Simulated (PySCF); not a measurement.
## C5H7BClF2: EPR calculation

C5H7BClF2, multiplicity 2, computed with UKS B3LYP, pcH-1 on B C Cl F H, non-relativistic, mean-field spin-orbit, GIAO (PySCF 2.14.0).

It belongs to a series of runs on one base structure; here: H removed from sp3 C.

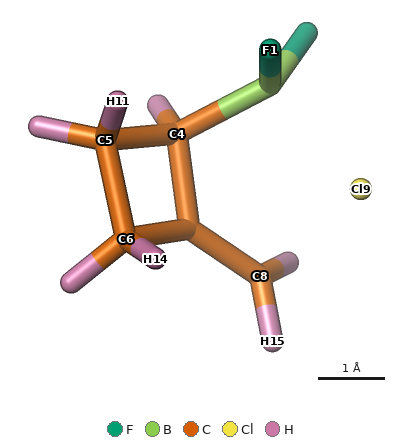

**Figure 1.** The input geometry (stick view, seen at a tilt; atoms are numbered from 1 in the order of the input). Sticks are drawn by distance; a stretched bond gets none, so the picture shows separate pieces. Bond lengths as drawn: B–C 1.67 Å, B–F 1.34 Å, C–C 1.38 to 1.54 Å and C–H 1.08 to 1.09 Å.

Input
```
{"job": {"kind": "epr", "basis": "pcH-1"}, "charge": 0, "multiplicity": 2}
F      1.738724     1.671201    -0.822099
B      1.146903     1.347754     0.340140
F      1.745064     1.890573     1.414215
C      0.706962    -0.256910     0.502990
C      0.906644    -1.149879    -0.739146
C     -0.618342    -1.125527    -0.962739
C     -0.744555    -0.351577     0.303212
C     -1.714379     0.463737     0.840755
Cl    -0.694540     2.385152     0.242997
H      1.133783    -0.606161     1.441680
H      1.489981    -0.689681    -1.531615
H      1.308731    -2.135363    -0.518024
H     -1.101576    -2.102610    -0.947516
H     -0.960133    -0.591855    -1.850413
H     -2.696635     0.509579     0.395056
H     -1.654232     0.750513     1.879096
```

The first line tells a small driver script what to run in PySCF; the rest is the geometry in Å.

Launched with:
```bash
OMP_NUM_THREADS=1 python <driver script> task.json out
```

Output
```
UKS, coarse grid
  cycle   1  E = -879.44674174  |g| = 5.55e-01
  cycle   2  E = -879.33912939  |g| = 8.32e-01
  cycle   3  E = -879.55104805  |g| = 6.86e-02
  cycle   4  E = -879.55254517  |g| = 4.03e-02
  cycle   5  E = -879.55334165  |g| = 1.02e-02
  cycle   6  E = -879.55339832  |g| = 5.51e-03
  cycle   7  E = -879.55341414  |g| = 1.13e-03
  cycle   8  E = -879.55341613  |g| = 8.13e-04
UKS, final grid
  cycle   1  E = -879.55341240  |g| = 1.03e-03
  cycle   2  E = -879.55341156  |g| = 1.74e-03
  cycle   3  E = -879.55341298  |g| = 1.48e-04
  cycle   4  E = -879.55341300  |g| = 8.05e-05
  cycle   5  E = -879.55341301  |g| = 3.76e-05
  cycle   6  E = -879.55341301  |g| = 1.01e-05
E = -879.55341301 Eh   <S^2> = 0.7542 (exact 0.7500)
g shifts (ppm)      1          2          3
  rmc          -222       -222       -222
  gc             -1         21         56
  oz_so          77       9673      13856
  total        -146       9472      13690
hyperfine (MHz)  atom isotope    a_iso     a_fc   dipolar eigenvalues
    0   19F       1.87       2.52    -18.91    -16.89     35.79
    1   11B      50.39      50.48     -3.66     -1.82      5.48
    2   19F      -0.87      -0.21    -14.58    -11.37     25.94
    3   13C     -15.02     -15.03     -2.91     -1.03      3.94
    4   13C       1.65       1.65     -1.01     -0.47      1.48
    5   13C     -13.63     -13.65     -2.29     -0.08      2.36
    6   13C      38.40      38.42    -40.76    -40.20     80.96
    7   13C      87.07      87.31    -18.51    -14.41     32.93
    8  35Cl      53.35      50.50    -62.43    -61.32    123.75
    9    1H      64.42      64.42     -3.05     -2.63      5.68
   10    1H       2.70       2.70     -1.61     -1.30      2.91
   11    1H      -1.11      -1.11     -1.68     -1.51      3.18
   12    1H      60.74      60.74     -3.48     -2.92      6.40
   13    1H      55.16      55.15     -3.21     -1.60      4.81
   14    1H     -11.32     -11.27     -9.99     -2.62     12.61
   15    1H      14.53      14.53    -10.92     -4.59     15.52
```

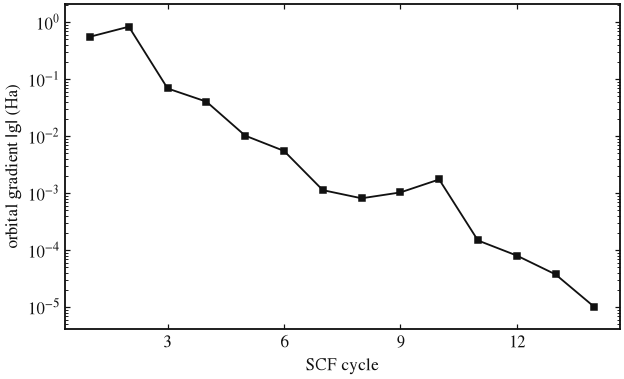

**Figure 2.** Convergence of the self-consistent field: orbital gradient |g| against the SCF cycle. All cycles printed in the log are drawn one after another.

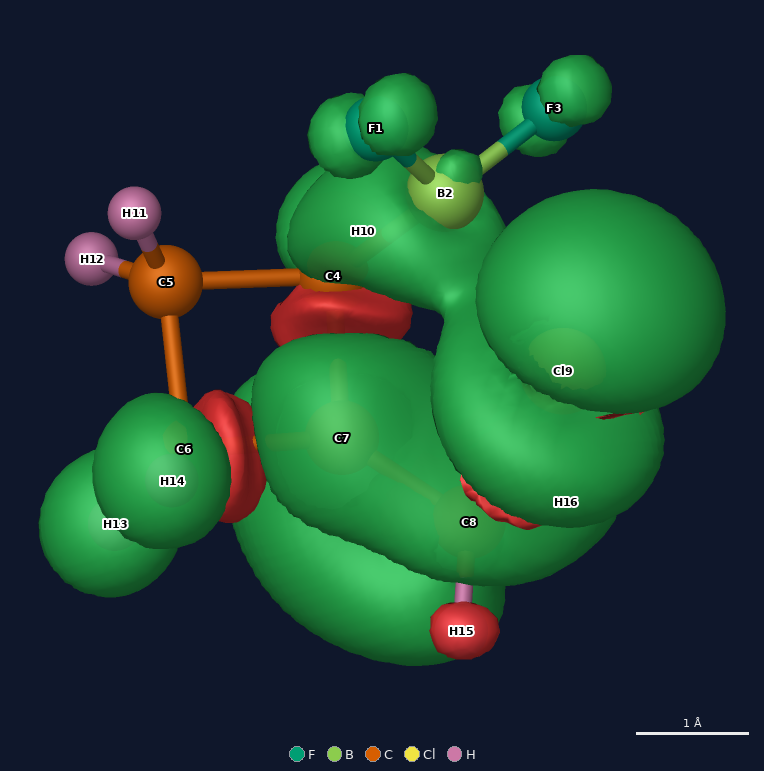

**Figure 3.** Isosurfaces of the spin density at +0.005 (green) and −0.005 e/Å³ (red), seen at a tilt. The unpaired spin (1 electron) lies mostly on C7 (about 0.3), Cl9 (about 0.3) and C8 (about 0.2), in electrons by Hirshfeld's partition.

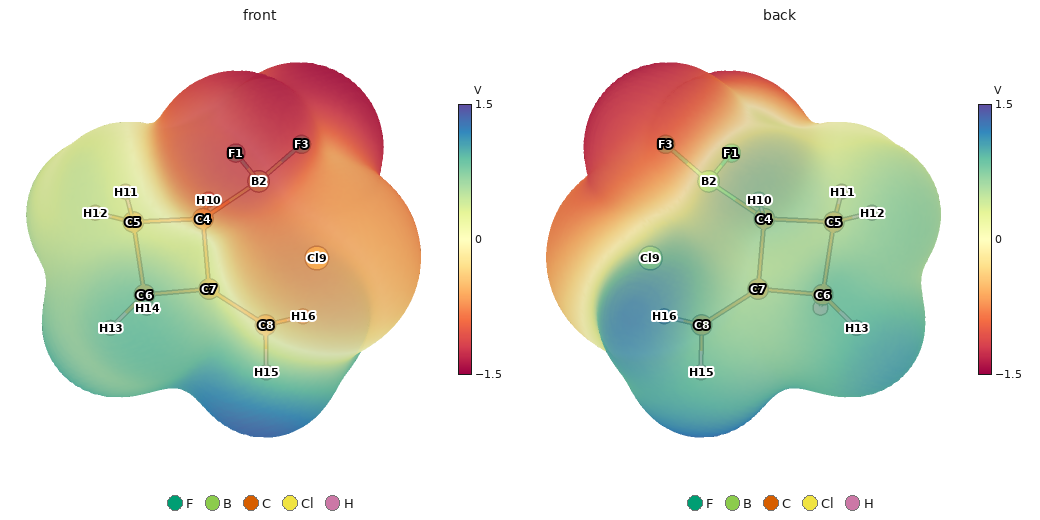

**Figure 4.** The molecular electrostatic potential painted on the density surface at 0.001 e/bohr³, seen face on and from behind; the colour scale runs from red (negative) to blue (positive).

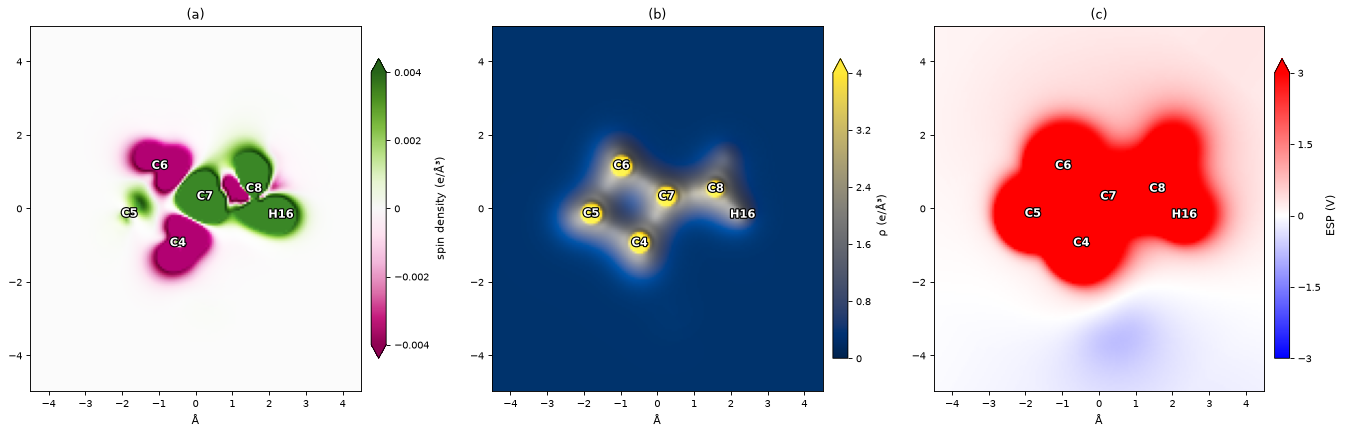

**Figure 5.** (a) spin density (α minus β); (b) electron density; (c) molecular electrostatic potential on the plane of atoms C4, C5 and C6. C–C (1.38 Å): ρ is about 2.2 e/Å³ halfway. The unpaired spin (1 electron) lies mostly on C7 (about 0.3), Cl9 (about 0.3) and C8 (about 0.2), in electrons by Hirshfeld's partition.

Results in brief

| quantity | value |
| --- | --- |
| outcome | converged |
| total energy | −879.553413 hartree |
| ⟨S²⟩ | 0.754 |
| isotropic g | 2.0100 |
| hardware | 1 CPU thread, shared host |
| wall time | 2.5 min |
| peak memory | 1.1 GiB |

Hardware used: one thread of Arm Neoverse V1. The machine was shared with other jobs.
